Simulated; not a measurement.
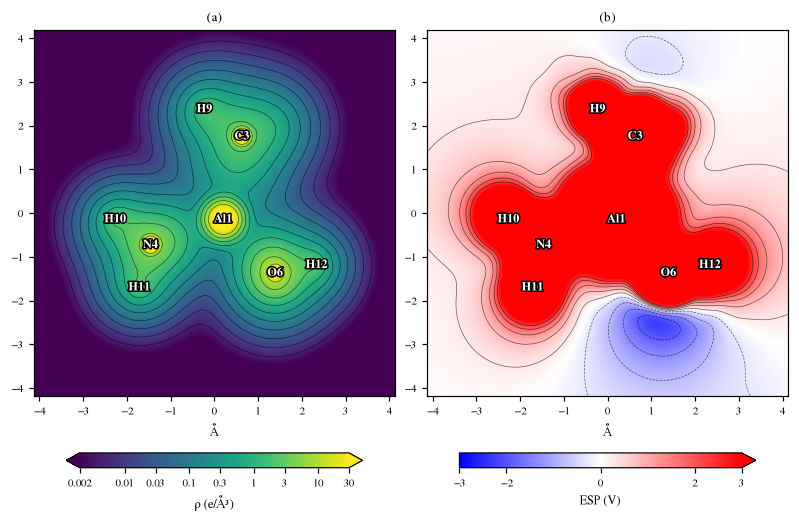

Figure. CH6AlNO···H2. (a) electron density; (b) molecular electrostatic potential on the plane of atoms N4, Al1 and O6.

The product side of a reaction path; geometry: PBE0-D4/def2-TZVP.

All numbers below come from RKS PBE0-D4/def2-TZVPP.

```yaml
atoms:
  - { symbol: Al, position_ang: [-0.3814, 0.3729, 0.1408] }
  - { symbol: H, position_ang: [1.6261, -0.2802, -1.8112] }
  - { symbol: C, position_ang: [0.4656, -0.9282, 1.3156] }
  - { symbol: N, position_ang: [-1.7502, -0.0544, -0.8888] }
  - { symbol: H, position_ang: [1.6681, 0.4591, -1.7003] }
  - { symbol: O, position_ang: [0.0798, 2.0128, 0.0759] }
  - { symbol: H, position_ang: [1.5558, -0.8426, 1.2949] }
  - { symbol: H, position_ang: [0.1543, -0.7870, 2.3555] }
  - { symbol: H, position_ang: [0.2084, -1.9540, 1.0377] }
  - { symbol: H, position_ang: [-2.1534, -0.9732, -0.9595] }
  - { symbol: H, position_ang: [-2.2382, 0.5911, -1.4876] }
  - { symbol: H, position_ang: [0.7652, 2.3838, 0.6269] }
```

Read the bonding off the picture.

Answer. The section cuts through Al, C, N, O and H sites.
Al–O (1.70 Å): ρ at the midpoint is about 0.9 e/Å³.
Al–N (1.77 Å): ρ is about 0.87 e/Å³ halfway.
C–Al (1.95 Å): ρ is about 0.72 e/Å³ halfway.
O–H (0.95 Å): ρ is about 3.8 e/Å³ halfway.
N–H (1.01 Å): the density is about 2.9 e/Å³ at the midpoint.
Outside the dense part of the complex the potential is most negative (−2.3 V) near O6.

Timing: the PBE0-D4/def2-TZVPP run behind this (12 atoms in its input) took 3.7 s of wall time on 4 threads of Arm Neoverse N1. Command: `dft run in.yaml --threads 4 --pin off --events-out ev --progress --plain --max-ram 9574MiB`. The host was shared, and the program was a development build.
